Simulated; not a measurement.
**CmBi: density, localisation and related maps**

```cif
data_structure
_symmetry_space_group_name_H-M 'P 1'
_symmetry_Int_Tables_number 1
_cell_length_a 4.5579
_cell_length_b 4.5579
_cell_length_c 22.3290
_cell_angle_alpha 90.000
_cell_angle_beta 90.000
_cell_angle_gamma 120.000
_cell_volume 401.73
loop_
_atom_site_label
_atom_site_type_symbol
_atom_site_fract_x
_atom_site_fract_y
_atom_site_fract_z
_atom_site_occupancy
Cm1 Cm 0.33333 0.66667 0.16667 1
Cm2 Cm 0.00000 0.00000 0.50000 1
Cm3 Cm 0.66667 0.33333 0.83333 1
Bi1 Bi 0.00000 0.00000 0.25000 1
Bi2 Bi 0.66667 0.33333 0.58333 1
Bi3 Bi 0.33333 0.66667 0.91667 1
Cm4 Cm 0.00000 0.00000 0.00000 1
Cm5 Cm 0.66667 0.33333 0.33333 1
Cm6 Cm 0.33333 0.66667 0.66667 1
Bi4 Bi 0.66667 0.33333 0.08333 1
Bi5 Bi 0.33333 0.66667 0.41667 1
Bi6 Bi 0.00000 0.00000 0.75000 1
```

Space group Fm-3m (the run itself found R-3m); started from the rocksalt prototype; the SCF solution may not be the lowest one; no Hubbard U on the f states and no spin–orbit coupling; the program warned that another magnetic order may lie lower; spin-polarised.

The calculation used an electronic-structure code, DFT r2SCAN, scalar-relativistic, plane waves, PAW.

In a PAW calculation such maps are meaningful between the atoms, not at the nuclei.

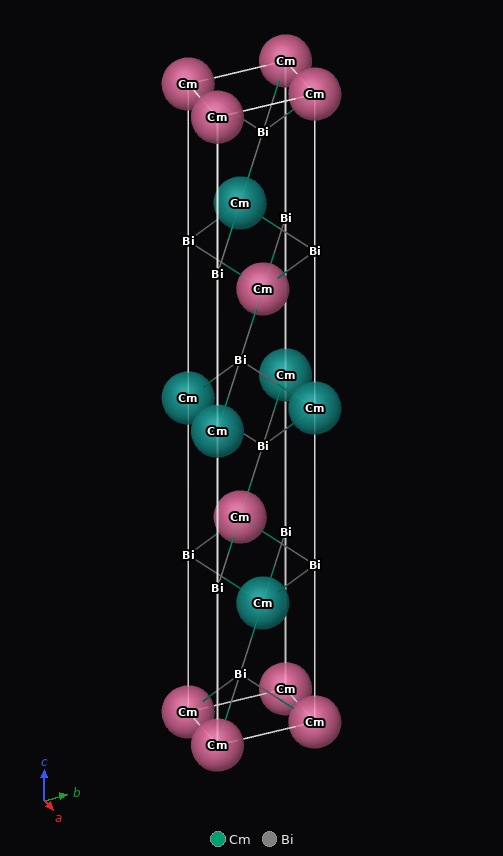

Figure 1. Isosurfaces of the spin density at +0.4 (teal) and −0.4 e/Å³ (pink), seen slightly off an axis. Sticks mark near contacts.

Which atoms carry the moments, and with what signs?

Answer. The largest spin moments sit on Cm: +6.9 μB (×3) and −6.9 μB (×3) in one cell of 12 atoms: antiferromagnetic in this solution, which needn't be the ground state, with some nearest magnetic neighbours parallel and some opposed. The cell of the calculation (4 atoms) carries 0.0 μB of net spin moment.

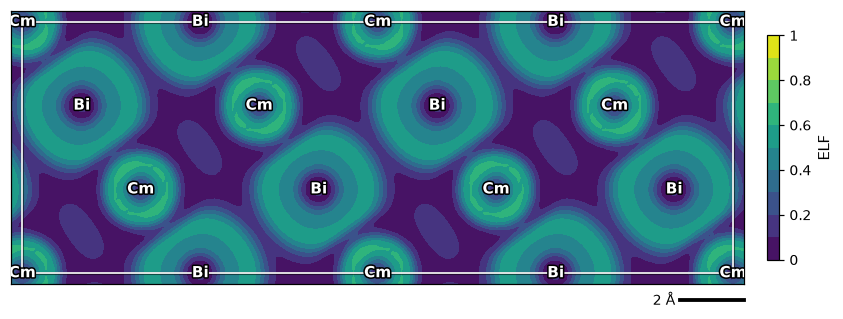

Figure 2. ELF on the (110) plane of the cell of the magnetic structure.

Describe what can be read from this map.

Answer. The section cuts through Cm and Bi sites.
Cm–Bi (3.22 Å): the ELF is about 0.35 at the midpoint; no shared electron pair shows on this line.
The features right at Cm lie inside the PAW spheres, where the map follows smoothed inner orbitals and isn't to be read closely.

Cost: a run of the r2SCAN single point behind this (4 atoms in its input) took 2.4 min of wall time on 2 threads (processor not recorded). The program was a development build.
